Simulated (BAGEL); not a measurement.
**C3H3ClO (SMILES O=C=CCCl) at HF/STO-3G (density fitting with qzvpp-jkfit)**

What is the vertical singlet–triplet gap of C3H3ClO at HF/STO-3G (density fitting with qzvpp-jkfit)? 

The calculation is run with BAGEL 1.2.2.

1 further run of the same task is left out (set aside as unsound or not needed).

**1. The structure to begin with**

C3H3ClO has 8 atoms, charge 0, and is taken as a singlet. As SMILES, `O=C=CCCl`. The coordinates come from a GFN2-xTB relaxation. This is one conformer, not always the lowest.

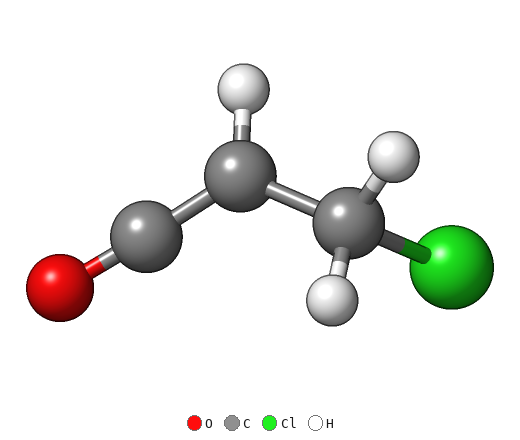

Viewed from a chosen angle; oxygen red, carbon grey, chlorine green, hydrogen white.

**2. A single-point energy at HF/STO-3G (density fitting with qzvpp-jkfit)**

calc.json reads:

```json
{ "bagel" : [

{
  "title" : "molecule",
  "basis" : "sto-3g",
  "df_basis" : "qzvpp-jkfit",
  "angstrom" : true,
  "geometry" : [
    { "atom" : "O", "xyz" : [       0.628100,      -1.519970,       2.099040 ] },
    { "atom" : "C", "xyz" : [       0.531250,      -0.690070,       1.295540 ] },
    { "atom" : "C", "xyz" : [       0.488940,       0.225780,       0.376550 ] },
    { "atom" : "C", "xyz" : [      -0.321760,       0.126370,      -0.865430 ] },
    { "atom" : "Cl", "xyz" : [      -1.912040,       0.977560,      -0.675070 ] },
    { "atom" : "H", "xyz" : [       0.972790,       1.166980,       0.583340 ] },
    { "atom" : "H", "xyz" : [       0.175060,       0.618630,      -1.699930 ] },
    { "atom" : "H", "xyz" : [      -0.562340,      -0.905280,      -1.114040 ] }
  ]
},

{ "title" : "hf" },

{ "title" : "print", "file" : "orbitals.molden", "orbitals" : true }

]}
```

On the command line:

```
BAGEL_NUM_THREADS=1 BAGEL calc.json > calc.out
```

Standard output:

```text
* using 1 threads per process

  ===============================================================
  ===============================================================

  *** Geometry ***

  { "atom" : "O", "xyz" : [      1.186937,     -2.872327,      3.966611 ] },
  { "atom" : "C", "xyz" : [      1.003917,     -1.304043,      2.448216 ] },
  { "atom" : "C", "xyz" : [      0.923963,      0.426662,      0.711576 ] },
  { "atom" : "C", "xyz" : [     -0.608038,      0.238805,     -1.635426 ] },
  { "atom" : "Cl", "xyz" : [     -3.613232,      1.847321,     -1.275697 ] },
  { "atom" : "H", "xyz" : [      1.838307,      2.205273,      1.102353 ] },
  { "atom" : "H", "xyz" : [      0.330815,      1.169041,     -3.212402 ] },
  { "atom" : "H", "xyz" : [     -1.062669,     -1.710731,     -2.105230 ] },

  Number of auxiliary basis functions:      484

  Since a DF basis is specified, we compute 2- and 3-index integrals:
    o Being stored without compression. Storage requirement is 0.004 GB

  Number of basis functions:       32
  Number of electrons      :       46

    * METHOD: MOLECULE                             0.41

  *** RHF ***

  === Nuclear Repulsion ===
   186.9940759702

      * DIIS with orbital gradients will be used.

  === RHF iteration (sto-3g) ===
      0       -642.17545739          0.01991415           0.04
      1       -642.25959706          0.01479269           0.04
      2       -642.30602166          0.00211469           0.04
      3       -642.30800056          0.00076495           0.05
      4       -642.30848128          0.00034843           0.04
      5       -642.30858957          0.00010211           0.05
      6       -642.30859854          0.00003340           0.05
      7       -642.30859911          0.00000780           0.05
      8       -642.30859915          0.00000370           0.05
      9       -642.30859917          0.00000190           0.04
     10       -642.30859918          0.00000092           0.04
     11       -642.30859918          0.00000032           0.04
     12       -642.30859918          0.00000013           0.04
     13       -642.30859918          0.00000007           0.04
     14       -642.30859918          0.00000002           0.04
     15       -642.30859918          0.00000001           0.04
    * SCF iteration converged.

    * Permanent dipole moment:
           (   -0.859872,     0.296307,     0.123793) a.u.

    * METHOD: HF                                   0.92

    * METHOD: PRINT                                0.00

  ===============================================================
```

Wall time 1.8 s (1 thread of Intel Xeon at 2.50GHz (Skylake/Cascade Lake), shared host).

**3. The triplet, same level**

calc.json reads:

```json
{ "bagel" : [

{
  "title" : "molecule",
  "basis" : "sto-3g",
  "df_basis" : "qzvpp-jkfit",
  "angstrom" : "true",
  "geometry" : [
    { "atom" : "O", "xyz" : [    0.628100,   -1.519970,    2.099040 ] },
    { "atom" : "C", "xyz" : [    0.531250,   -0.690070,    1.295540 ] },
    { "atom" : "C", "xyz" : [    0.488940,    0.225780,    0.376550 ] },
    { "atom" : "C", "xyz" : [   -0.321760,    0.126370,   -0.865430 ] },
    { "atom" : "Cl", "xyz" : [   -1.912040,    0.977560,   -0.675070 ] },
    { "atom" : "H", "xyz" : [    0.972790,    1.166980,    0.583340 ] },
    { "atom" : "H", "xyz" : [    0.175060,    0.618630,   -1.699930 ] },
    { "atom" : "H", "xyz" : [   -0.562340,   -0.905280,   -1.114040 ] }
  ]
},
{
  "title" : "uhf",
  "nopen" : 2
},
{
  "title" : "print",
  "file" : "orbitals.molden",
  "orbitals" : "true"
}

]}
```

On the command line:

```
BAGEL_NUM_THREADS=1 BAGEL calc.json > calc.out
```

Standard output:

```text
* using 1 threads per process

  ===============================================================
  ===============================================================

  *** Geometry ***

  { "atom" : "O", "xyz" : [      1.186937,     -2.872327,      3.966611 ] },
  { "atom" : "C", "xyz" : [      1.003917,     -1.304043,      2.448216 ] },
  { "atom" : "C", "xyz" : [      0.923963,      0.426662,      0.711576 ] },
  { "atom" : "C", "xyz" : [     -0.608038,      0.238805,     -1.635426 ] },
  { "atom" : "Cl", "xyz" : [     -3.613232,      1.847321,     -1.275697 ] },
  { "atom" : "H", "xyz" : [      1.838307,      2.205273,      1.102353 ] },
  { "atom" : "H", "xyz" : [      0.330815,      1.169041,     -3.212402 ] },
  { "atom" : "H", "xyz" : [     -1.062669,     -1.710731,     -2.105230 ] },

  Number of auxiliary basis functions:      484

  Since a DF basis is specified, we compute 2- and 3-index integrals:
    o Being stored without compression. Storage requirement is 0.004 GB

  Number of basis functions:       32
  Number of electrons      :       46

    * METHOD: MOLECULE                             0.46

  *** Open-shell HF ***

  === Nuclear Repulsion ===
   186.9940759702

      * DIIS with orbital gradients will be used.

  === UHF iteration (sto-3g) ===
      0       -642.03860074          0.03780247           0.10
      1       -642.15616785          0.02472306           0.08
      2       -642.19355965          0.01409311           0.08
      3       -642.21032085          0.00136813           0.13
      4       -642.21270135          0.00092808           0.10
      5       -642.21402841          0.00083358           0.10
      6       -642.21556517          0.00066443           0.11
      7       -642.21656384          0.00028547           0.10
      8       -642.21661645          0.00014099           0.11
      9       -642.21663114          0.00006540           0.10
     10       -642.21663480          0.00002453           0.09
     11       -642.21663528          0.00001555           0.09
     12       -642.21663550          0.00001271           0.09
     13       -642.21663576          0.00000813           0.09
     14       -642.21663584          0.00000327           0.09
     15       -642.21663586          0.00000146           0.09
     16       -642.21663587          0.00000093           0.09
     17       -642.21663587          0.00000062           0.10
     18       -642.21663587          0.00000040           0.09
     19       -642.21663587          0.00000026           0.10
     20       -642.21663587          0.00000013           0.09
     21       -642.21663587          0.00000007           0.09
     22       -642.21663587          0.00000005           0.08
     23       -642.21663587          0.00000003           0.10
     24       -642.21663587          0.00000002           0.10
     25       -642.21663587          0.00000001           0.08
     26       -642.21663587          0.00000001           0.08
    * SCF iteration converged.

    * S^2 (UHF) is 2.1254

    * Permanent dipole moment:
           (   -0.754288,     0.015875,     0.465361) a.u.

    * METHOD: UHF                                  2.76

    * METHOD: PRINT                                0.00

  ===============================================================
```

Wall time 3.9 s (1 thread of Intel Xeon at 2.50GHz (Skylake/Cascade Lake), shared host).

**4. Outcome**

At HF/STO-3G (density fitting with qzvpp-jkfit):

| quantity | value |
| --- | --- |
| singlet: total energy | -642.30860 Eh |
| singlet: dipole moment | 2.33 D |
| singlet: HOMO energy | -7.77 eV |
| singlet: LUMO energy | 6.52 eV |
| singlet: HOMO–LUMO gap | 14.29 eV |
| triplet: total energy | -642.21664 Eh |
| triplet: dipole moment | 2.25 D |
| triplet: ⟨S²⟩ | 2.125 |
| vertical energy of the triplet above the singlet | 2.502 eV |

In words: At this shape the triplet lies 2.50 eV (241 kJ/mol) above the singlet. In a minimal basis such a difference can be off by several eV, whatever the method. ⟨S²⟩ (triplet) is 2.13 where a pure triplet has 2.00: the reference is spin-contaminated.
